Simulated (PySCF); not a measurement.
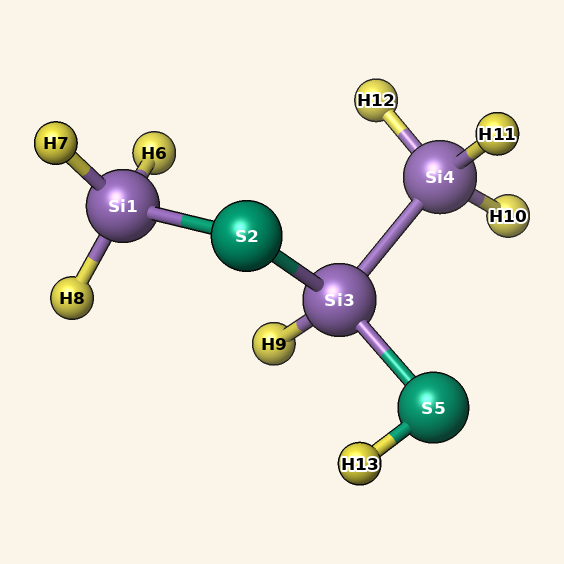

The computed structure is the end point of a PBE0-D3(BJ)/def2-SVP optimisation. No frequency run is at hand to confirm it as a minimum. Method: delta-SCF UKS SCAN, pcX-2 on the ionised atom, pcseg-1 elsewhere, spin-free X2C (PySCF 2.14.0).

Give the core-electron binding energies (to vacuum; p and d levels without spin–orbit splitting) of Si1 1s, Si1 2p, S2 1s, S2 2p, Si3 1s, Si3 2p, Si4 1s, Si4 2p, S5 1s, S5 2p.

```tsv
atom	level	binding energy (eV)
Si1	1s	1847.1
Si1	2p	107.5
S2	1s	2476.4
S2	2p	169.1
Si3	1s	1847.1
Si3	2p	107.5
Si4	1s	1846.4
Si4	2p	106.9
S5	1s	2477.2
S5	2p	169.8
```

Cost: the PySCF run behind this (13 atoms in its input) took 59 s on one thread of Arm Neoverse V2, with a peak memory of 0.63 GiB. The host was shared, so the time is rough.
